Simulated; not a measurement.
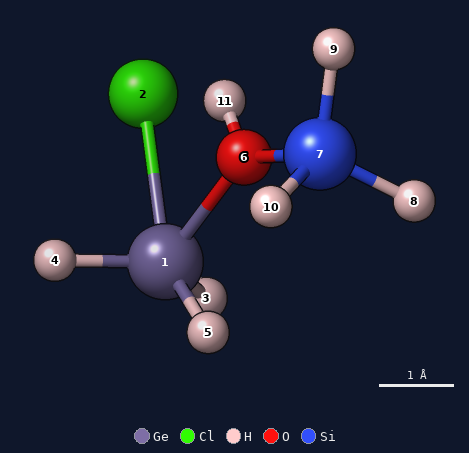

**Figure 1.** The structure as given in the input (ball-and-stick view, seen at a tilt; atoms are numbered from 1 in the order of the input). Sticks mark near contacts. Bond lengths as drawn: Cl–Ge 2.60 Å, Ge–H 1.53 to 1.57 Å, Ge–O 2.03 Å, H–O 1.03 Å, H–Si 1.48 Å and O–Si 1.71 Å.

**Molecular dynamics, with input and output: GeSiH7ClO (part 1 of 3)**

- system: GeSiH7ClO
- method: RKS B3LYP-D4/def2-SVP

It belongs to a series of runs on one base structure; here: dynamics from the highest image of the converged band. Figures and captions count atoms from 1; the log counts them from 0 in places.

The input
```yaml
crystal:
  periodic: [false, false, false]
  atoms:
    - { symbol: Ge, position_ang: [-0.069791, 0.158758, -0.145016] }
    - { symbol: Cl, position_ang: [-0.141075, 0.739977, 2.383755] }
    - { symbol: H, position_ang: [1.151111, -0.708756, 0.178114] }
    - { symbol: H, position_ang: [0.090149, 1.663065, -0.400514] }
    - { symbol: H, position_ang: [-0.652206, -0.428991, -1.475629] }
    - { symbol: O, position_ang: [-1.835727, -0.422029, 0.671876] }
    - { symbol: Si, position_ang: [-3.25928, -1.186384, 0.101068] }
    - { symbol: H, position_ang: [-2.979602, -2.623766, -0.144497] }
    - { symbol: H, position_ang: [-4.270908, -1.012156, 1.173523] }
    - { symbol: H, position_ang: [-3.666111, -0.505969, -1.152353] }
    - { symbol: H, position_ang: [-1.63136, -0.106549, 1.626373] }
basis:
  gaussian: { orbitals: def2-SVP }
hamiltonian:
  xc: b3lyp
  dispersion: d4
md:
  timestep: 0.5
  n_steps: 200
  ensemble: nve
  temperature: 300.0
  initial_velocities: maxwell_boltzmann
  seed: 11818
```

Hardware: 4 threads of Arm Neoverse V2, 24 GiB of memory available, shared host.

Command:
```bash
dft run input.yaml --threads 4 --pin off --max-ram 5120MiB --backend cpu --events-out ev --progress --plain --runs-dir out
```

The program's output
```
Engine: dft, aarch64-unknown-linux-gnu
Functional definition: B3LYP
  parameter a0 = 0.2
  parameter ax = 0.72
  parameter ac = 0.81
  exchange = (1 - a0 - ax)*slater_x + ax*b88_x + a0*exact_x
  correlation = (1 - ac)*vwn_rpa_c + ac*lyp_c
1210 factors; integrals over basis functions are off by at most 3.4e-4 eV
mean field evaluation 1: about -79063.8776 eV, gradient 4.6e1 eV
mean field evaluation 2: about -79057.7709 eV, gradient 7.5e1 eV
mean field evaluation 4: about -79067.3814 eV, gradient 3.1e0 eV
mean field evaluation 8: about -79067.4090 eV, gradient 1.2e-1 eV
mean field evaluation 16: about -79067.4090 eV, gradient 8.3e-6 eV
mean field -79067.40900238 eV, -2905.6736870228 hartree, gradient 8.3e-6 eV, S^2 0.000000; 0 other end points of the search recorded, 0 dependent functions left out
the calculation of the forces begins
reference -79067.40928906 eV, -2905.6736975579 hartree; 39, 39 occupied and 78, 78 virtual orbitals, 1210 factors
md step     0: t =     0.00 fs  T =   300.0 K  F+E_penalty+E_count = -79067.81507158 eV  E_kin = 0.349002 eV  conserved = -79067.46606958 eV  (26 SCF iters)
these checks for a lower state are left out or cut short: starts, cluster_reference, orbital_swaps, neighbouring_geometries, increment
1210 factors; integrals over basis functions are off by at most 3.4e-4 eV
mean field -79067.40391876 eV, -2905.6735002032 hartree, gradient 4.9e-6 eV, S^2 0.000000; 0 other end points of the search recorded, 0 dependent functions left out
the calculation of the forces begins
reference -79067.40420536 eV, -2905.6735107356 hartree; 39, 39 occupied and 78, 78 virtual orbitals, 1210 factors
md step     1: t =     0.50 fs  T =   295.4 K  F+E_penalty+E_count = -79067.80969267 eV  E_kin = 0.343649 eV  conserved = -79067.46604358 eV  (31 SCF iters, 3 dispersion substeps)
[... from here on the SCF iterations and repeated set-up lines of each step are left out, up to the last step ...]
md step     2: t =     1.00 fs  T =   281.6 K  F+E_penalty+E_count = -79067.79347207 eV  E_kin = 0.327577 eV  conserved = -79067.46589461 eV  (30 SCF iters, 3 dispersion substeps)
md step     3: t =     1.50 fs  T =   260.7 K  F+E_penalty+E_count = -79067.76889059 eV  E_kin = 0.303250 eV  conserved = -79067.46564064 eV  (31 SCF iters, 3 dispersion substeps)
md step     4: t =     2.00 fs  T =   236.1 K  F+E_penalty+E_count = -79067.74004818 eV  E_kin = 0.274717 eV  conserved = -79067.46533096 eV  (31 SCF iters, 3 dispersion substeps)
md step     5: t =     2.50 fs  T =   212.2 K  F+E_penalty+E_count = -79067.71189490 eV  E_kin = 0.246862 eV  conserved = -79067.46503245 eV  (23 SCF iters, 3 dispersion substeps)
md step     6: t =     3.00 fs  T =   192.8 K  F+E_penalty+E_count = -79067.68914716 eV  E_kin = 0.224327 eV  conserved = -79067.46481986 eV  (24 SCF iters, 3 dispersion substeps)
md step     7: t =     3.50 fs  T =   180.9 K  F+E_penalty+E_count = -79067.67515269 eV  E_kin = 0.210409 eV  conserved = -79067.46474393 eV  (24 SCF iters, 3 dispersion substeps)
md step     8: t =     4.00 fs  T =   177.3 K  F+E_penalty+E_count = -79067.67110807 eV  E_kin = 0.206292 eV  conserved = -79067.46481587 eV  (23 SCF iters, 3 dispersion substeps)
md step     9: t =     4.50 fs  T =   181.3 K  F+E_penalty+E_count = -79067.67589406 eV  E_kin = 0.210892 eV  conserved = -79067.46500235 eV  (25 SCF iters, 3 dispersion substeps)
md step    10: t =     5.00 fs  T =   190.3 K  F+E_penalty+E_count = -79067.68657424 eV  E_kin = 0.221332 eV  conserved = -79067.46524272 eV  (25 SCF iters, 3 dispersion substeps)
md step    11: t =     5.50 fs  T =   201.0 K  F+E_penalty+E_count = -79067.69932146 eV  E_kin = 0.233849 eV  conserved = -79067.46547275 eV  (31 SCF iters, 3 dispersion substeps)
md step    12: t =     6.00 fs  T =   210.4 K  F+E_penalty+E_count = -79067.71041362 eV  E_kin = 0.244769 eV  conserved = -79067.46564472 eV  (31 SCF iters, 3 dispersion substeps)
md step    13: t =     6.50 fs  T =   216.0 K  F+E_penalty+E_count = -79067.71699053 eV  E_kin = 0.251254 eV  conserved = -79067.46573665 eV  (31 SCF iters, 3 dispersion substeps)
md step    14: t =     7.00 fs  T =   216.3 K  F+E_penalty+E_count = -79067.71742986 eV  E_kin = 0.251680 eV  conserved = -79067.46574981 eV  (30 SCF iters, 3 dispersion substeps)
md step    15: t =     7.50 fs  T =   211.2 K  F+E_penalty+E_count = -79067.71136798 eV  E_kin = 0.245671 eV  conserved = -79067.46569746 eV  (30 SCF iters, 3 dispersion substeps)
md step    16: t =     8.00 fs  T =   201.1 K  F+E_penalty+E_count = -79067.69950152 eV  E_kin = 0.233900 eV  conserved = -79067.46560177 eV  (30 SCF iters, 3 dispersion substeps)
md step    17: t =     8.50 fs  T =   187.2 K  F+E_penalty+E_count = -79067.68328230 eV  E_kin = 0.217803 eV  conserved = -79067.46547907 eV  (30 SCF iters, 3 dispersion substeps)
md step    18: t =     9.00 fs  T =   171.3 K  F+E_penalty+E_count = -79067.66462970 eV  E_kin = 0.199285 eV  conserved = -79067.46534487 eV  (28 SCF iters, 3 dispersion substeps)
md step    19: t =     9.50 fs  T =   155.1 K  F+E_penalty+E_count = -79067.64567575 eV  E_kin = 0.180464 eV  conserved = -79067.46521187 eV  (25 SCF iters, 3 dispersion substeps)
md step    20: t =    10.00 fs  T =   140.5 K  F+E_penalty+E_count = -79067.62855427 eV  E_kin = 0.163463 eV  conserved = -79067.46509115 eV  (25 SCF iters, 3 dispersion substeps)
md step    21: t =    10.50 fs  T =   129.1 K  F+E_penalty+E_count = -79067.61521176 eV  E_kin = 0.150218 eV  conserved = -79067.46499392 eV  (25 SCF iters, 3 dispersion substeps)
md step    22: t =    11.00 fs  T =   122.3 K  F+E_penalty+E_count = -79067.60721940 eV  E_kin = 0.142287 eV  conserved = -79067.46493196 eV  (25 SCF iters, 3 dispersion substeps)
md step    23: t =    11.50 fs  T =   120.9 K  F+E_penalty+E_count = -79067.60558257 eV  E_kin = 0.140666 eV  conserved = -79067.46491650 eV  (25 SCF iters, 3 dispersion substeps)
md step    24: t =    12.00 fs  T =   125.2 K  F+E_penalty+E_count = -79067.61056717 eV  E_kin = 0.145612 eV  conserved = -79067.46495494 eV  (24 SCF iters, 3 dispersion substeps)
md step    25: t =    12.50 fs  T =   134.6 K  F+E_penalty+E_count = -79067.62158590 eV  E_kin = 0.156538 eV  conserved = -79067.46504825 eV  (24 SCF iters, 3 dispersion substeps)
md step    26: t =    13.00 fs  T =   147.9 K  F+E_penalty+E_count = -79067.63719114 eV  E_kin = 0.172003 eV  conserved = -79067.46518818 eV  (25 SCF iters, 3 dispersion substeps)
md step    27: t =    13.50 fs  T =   163.2 K  F+E_penalty+E_count = -79067.65521124 eV  E_kin = 0.189854 eV  conserved = -79067.46535741 eV  (25 SCF iters, 3 dispersion substeps)
md step    28: t =    14.00 fs  T =   178.4 K  F+E_penalty+E_count = -79067.67302964 eV  E_kin = 0.207499 eV  conserved = -79067.46553045 eV  (30 SCF iters, 3 dispersion substeps)
md step    29: t =    14.50 fs  T =   191.1 K  F+E_penalty+E_count = -79067.68797705 eV  E_kin = 0.222298 eV  conserved = -79067.46567876 eV  (30 SCF iters, 3 dispersion substeps)
md step    30: t =    15.00 fs  T =   199.4 K  F+E_penalty+E_count = -79067.69777545 eV  E_kin = 0.232000 eV  conserved = -79067.46577575 eV  (30 SCF iters, 3 dispersion substeps)
md step    31: t =    15.50 fs  T =   202.1 K  F+E_penalty+E_count = -79067.70096305 eV  E_kin = 0.235164 eV  conserved = -79067.46579881 eV  (31 SCF iters, 3 dispersion substeps)
md step    32: t =    16.00 fs  T =   199.0 K  F+E_penalty+E_count = -79067.69723305 eV  E_kin = 0.231496 eV  conserved = -79067.46573671 eV  (31 SCF iters, 3 dispersion substeps)
md step    33: t =    16.50 fs  T =   190.8 K  F+E_penalty+E_count = -79067.68758999 eV  E_kin = 0.221993 eV  conserved = -79067.46559679 eV  (31 SCF iters, 3 dispersion substeps)
md step    34: t =    17.00 fs  T =   179.5 K  F+E_penalty+E_count = -79067.67422560 eV  E_kin = 0.208817 eV  conserved = -79067.46540908 eV  (31 SCF iters, 3 dispersion substeps)
md step    35: t =    17.50 fs  T =   167.5 K  F+E_penalty+E_count = -79067.66005839 eV  E_kin = 0.194839 eV  conserved = -79067.46521892 eV  (30 SCF iters, 3 dispersion substeps)
md step    36: t =    18.00 fs  T =   157.3 K  F+E_penalty+E_count = -79067.64801607 eV  E_kin = 0.182938 eV  conserved = -79067.46507853 eV  (24 SCF iters, 3 dispersion substeps)
md step    37: t =    18.50 fs  T =   150.6 K  F+E_penalty+E_count = -79067.64025475 eV  E_kin = 0.175231 eV  conserved = -79067.46502394 eV  (24 SCF iters, 3 dispersion substeps)
md step    38: t =    19.00 fs  T =   148.3 K  F+E_penalty+E_count = -79067.63761489 eV  E_kin = 0.172552 eV  conserved = -79067.46506297 eV  (24 SCF iters, 3 dispersion substeps)
md step    39: t =    19.50 fs  T =   149.9 K  F+E_penalty+E_count = -79067.63950834 eV  E_kin = 0.174338 eV  conserved = -79067.46517039 eV  (27 SCF iters, 3 dispersion substeps)
md step    40: t =    20.00 fs  T =   153.8 K  F+E_penalty+E_count = -79067.64426395 eV  E_kin = 0.178957 eV  conserved = -79067.46530710 eV  (23 SCF iters, 3 dispersion substeps)
md step    41: t =    20.50 fs  T =   158.4 K  F+E_penalty+E_count = -79067.64972721 eV  E_kin = 0.184294 eV  conserved = -79067.46543287 eV  (25 SCF iters, 3 dispersion substeps)
md step    42: t =    21.00 fs  T =   161.9 K  F+E_penalty+E_count = -79067.65387219 eV  E_kin = 0.188352 eV  conserved = -79067.46552035 eV  (25 SCF iters, 3 dispersion substeps)
md step    43: t =    21.50 fs  T =   163.0 K  F+E_penalty+E_count = -79067.65522332 eV  E_kin = 0.189661 eV  conserved = -79067.46556228 eV  (25 SCF iters, 3 dispersion substeps)
md step    44: t =    22.00 fs  T =   161.1 K  F+E_penalty+E_count = -79067.65300951 eV  E_kin = 0.187447 eV  conserved = -79067.46556285 eV  (31 SCF iters, 3 dispersion substeps)
md step    45: t =    22.50 fs  T =   156.1 K  F+E_penalty+E_count = -79067.64711659 eV  E_kin = 0.181583 eV  conserved = -79067.46553390 eV  (30 SCF iters, 3 dispersion substeps)
md step    46: t =    23.00 fs  T =   148.2 K  F+E_penalty+E_count = -79067.63792956 eV  E_kin = 0.172444 eV  conserved = -79067.46548551 eV  (31 SCF iters, 3 dispersion substeps)
md step    47: t =    23.50 fs  T =   138.2 K  F+E_penalty+E_count = -79067.62617385 eV  E_kin = 0.160750 eV  conserved = -79067.46542344 eV  (31 SCF iters, 3 dispersion substeps)
md step    48: t =    24.00 fs  T =   126.8 K  F+E_penalty+E_count = -79067.61281316 eV  E_kin = 0.147460 eV  conserved = -79067.46535278 eV  (31 SCF iters, 3 dispersion substeps)
md step    49: t =    24.50 fs  T =   114.9 K  F+E_penalty+E_count = -79067.59899622 eV  E_kin = 0.133723 eV  conserved = -79067.46527284 eV  (31 SCF iters, 3 dispersion substeps)
md step    50: t =    25.00 fs  T =   103.9 K  F+E_penalty+E_count = -79067.58603855 eV  E_kin = 0.120852 eV  conserved = -79067.46518676 eV  (31 SCF iters, 3 dispersion substeps)
md step    51: t =    25.50 fs  T =    94.8 K  F+E_penalty+E_count = -79067.57535687 eV  E_kin = 0.110253 eV  conserved = -79067.46510372 eV  (25 SCF iters, 3 dispersion substeps)
md step    52: t =    26.00 fs  T =    88.8 K  F+E_penalty+E_count = -79067.56831201 eV  E_kin = 0.103272 eV  conserved = -79067.46504009 eV  (25 SCF iters, 3 dispersion substeps)
md step    53: t =    26.50 fs  T =    86.8 K  F+E_penalty+E_count = -79067.56595169 eV  E_kin = 0.100938 eV  conserved = -79067.46501389 eV  (25 SCF iters, 3 dispersion substeps)
md step    54: t =    27.00 fs  T =    89.1 K  F+E_penalty+E_count = -79067.56872347 eV  E_kin = 0.103684 eV  conserved = -79067.46503906 eV  (25 SCF iters, 3 dispersion substeps)
md step    55: t =    27.50 fs  T =    95.5 K  F+E_penalty+E_count = -79067.57626341 eV  E_kin = 0.111145 eV  conserved = -79067.46511814 eV  (24 SCF iters, 3 dispersion substeps)
md step    56: t =    28.00 fs  T =   105.0 K  F+E_penalty+E_count = -79067.58736015 eV  E_kin = 0.122119 eV  conserved = -79067.46524117 eV  (24 SCF iters, 3 dispersion substeps)
md step    57: t =    28.50 fs  T =   115.8 K  F+E_penalty+E_count = -79067.60011792 eV  E_kin = 0.134730 eV  conserved = -79067.46538776 eV  (24 SCF iters, 3 dispersion substeps)
md step    58: t =    29.00 fs  T =   126.1 K  F+E_penalty+E_count = -79067.61227831 eV  E_kin = 0.146745 eV  conserved = -79067.46553338 eV  (31 SCF iters, 3 dispersion substeps)
md step    59: t =    29.50 fs  T =   134.1 K  F+E_penalty+E_count = -79067.62162324 eV  E_kin = 0.155973 eV  conserved = -79067.46565032 eV  (26 SCF iters, 3 dispersion substeps)
md step    60: t =    30.00 fs  T =   138.1 K  F+E_penalty+E_count = -79067.62641092 eV  E_kin = 0.160697 eV  conserved = -79067.46571344 eV  (31 SCF iters, 3 dispersion substeps)
md step    61: t =    30.50 fs  T =   137.6 K  F+E_penalty+E_count = -79067.62578148 eV  E_kin = 0.160081 eV  conserved = -79067.46570097 eV  (31 SCF iters, 3 dispersion substeps)
md step    62: t =    31.00 fs  T =   132.8 K  F+E_penalty+E_count = -79067.62006831 eV  E_kin = 0.154463 eV  conserved = -79067.46560572 eV  (31 SCF iters, 3 dispersion substeps)
md step    63: t =    31.50 fs  T =   125.0 K  F+E_penalty+E_count = -79067.61088424 eV  E_kin = 0.145442 eV  conserved = -79067.46544215 eV  (31 SCF iters, 3 dispersion substeps)
md step    64: t =    32.00 fs  T =   116.6 K  F+E_penalty+E_count = -79067.60086870 eV  E_kin = 0.135620 eV  conserved = -79067.46524904 eV  (31 SCF iters, 3 dispersion substeps)
md step    65: t =    32.50 fs  T =   110.0 K  F+E_penalty+E_count = -79067.59306535 eV  E_kin = 0.127983 eV  conserved = -79067.46508262 eV  (24 SCF iters, 3 dispersion substeps)
md step    66: t =    33.00 fs  T =   107.5 K  F+E_penalty+E_count = -79067.59005856 eV  E_kin = 0.125062 eV  conserved = -79067.46499667 eV  (24 SCF iters, 3 dispersion substeps)
md step    67: t =    33.50 fs  T =   110.1 K  F+E_penalty+E_count = -79067.59315902 eV  E_kin = 0.128139 eV  conserved = -79067.46502038 eV  (24 SCF iters, 3 dispersion substeps)
md step    68: t =    34.00 fs  T =   117.6 K  F+E_penalty+E_count = -79067.60196288 eV  E_kin = 0.136817 eV  conserved = -79067.46514631 eV  (24 SCF iters, 3 dispersion substeps)
md step    69: t =    34.50 fs  T =   128.2 K  F+E_penalty+E_count = -79067.61447242 eV  E_kin = 0.149140 eV  conserved = -79067.46533257 eV  (24 SCF iters, 3 dispersion substeps)
md step    70: t =    35.00 fs  T =   139.4 K  F+E_penalty+E_count = -79067.62773279 eV  E_kin = 0.162212 eV  conserved = -79067.46552128 eV  (31 SCF iters, 3 dispersion substeps)
md step    71: t =    35.50 fs  T =   148.8 K  F+E_penalty+E_count = -79067.63872248 eV  E_kin = 0.173062 eV  conserved = -79067.46566069 eV  (31 SCF iters, 3 dispersion substeps)
md step    72: t =    36.00 fs  T =   154.3 K  F+E_penalty+E_count = -79067.64516607 eV  E_kin = 0.179448 eV  conserved = -79067.46571759 eV  (31 SCF iters, 3 dispersion substeps)
md step    73: t =    36.50 fs  T =   155.0 K  F+E_penalty+E_count = -79067.64603475 eV  E_kin = 0.180345 eV  conserved = -79067.46569018 eV  (30 SCF iters, 3 dispersion substeps)
md step    74: t =    37.00 fs  T =   151.3 K  F+E_penalty+E_count = -79067.64161654 eV  E_kin = 0.176019 eV  conserved = -79067.46559737 eV  (31 SCF iters, 3 dispersion substeps)
md step    75: t =    37.50 fs  T =   144.2 K  F+E_penalty+E_count = -79067.63323686 eV  E_kin = 0.167765 eV  conserved = -79067.46547179 eV  (24 SCF iters, 3 dispersion substeps)
md step    76: t =    38.00 fs  T =   135.3 K  F+E_penalty+E_count = -79067.62276981 eV  E_kin = 0.157425 eV  conserved = -79067.46534499 eV  (23 SCF iters, 3 dispersion substeps)
md step    77: t =    38.50 fs  T =   126.3 K  F+E_penalty+E_count = -79067.61213779 eV  E_kin = 0.146897 eV  conserved = -79067.46524063 eV  (23 SCF iters, 3 dispersion substeps)
md step    78: t =    39.00 fs  T =   118.4 K  F+E_penalty+E_count = -79067.60293948 eV  E_kin = 0.137770 eV  conserved = -79067.46516955 eV  (27 SCF iters, 3 dispersion substeps)
md step    79: t =    39.50 fs  T =   112.7 K  F+E_penalty+E_count = -79067.59627256 eV  E_kin = 0.131142 eV  conserved = -79067.46513070 eV  (24 SCF iters, 3 dispersion substeps)
md step    80: t =    40.00 fs  T =   109.7 K  F+E_penalty+E_count = -79067.59272676 eV  E_kin = 0.127606 eV  conserved = -79067.46512086 eV  (25 SCF iters, 3 dispersion substeps)
md step    81: t =    40.50 fs  T =   109.4 K  F+E_penalty+E_count = -79067.59244887 eV  E_kin = 0.127315 eV  conserved = -79067.46513421 eV  (31 SCF iters, 3 dispersion substeps)
md step    82: t =    41.00 fs  T =   111.8 K  F+E_penalty+E_count = -79067.59522300 eV  E_kin = 0.130055 eV  conserved = -79067.46516785 eV  (31 SCF iters, 3 dispersion substeps)
md step    83: t =    41.50 fs  T =   116.3 K  F+E_penalty+E_count = -79067.60052168 eV  E_kin = 0.135302 eV  conserved = -79067.46521936 eV  (31 SCF iters, 3 dispersion substeps)
md step    84: t =    42.00 fs  T =   122.3 K  F+E_penalty+E_count = -79067.60754777 eV  E_kin = 0.142262 eV  conserved = -79067.46528562 eV  (31 SCF iters, 3 dispersion substeps)
md step    85: t =    42.50 fs  T =   128.9 K  F+E_penalty+E_count = -79067.61529218 eV  E_kin = 0.149932 eV  conserved = -79067.46536024 eV  (31 SCF iters, 3 dispersion substeps)
md step    86: t =    43.00 fs  T =   135.1 K  F+E_penalty+E_count = -79067.62263170 eV  E_kin = 0.157197 eV  conserved = -79067.46543509 eV  (30 SCF iters, 3 dispersion substeps)
```

Timing: the B3LYP-D4/def2-SVP dynamics run behind this (11 atoms in its input) needed 6.3 min of wall time on 4 threads of Arm Neoverse V2. The machine was shared, so the time is rough. The program was a development build.
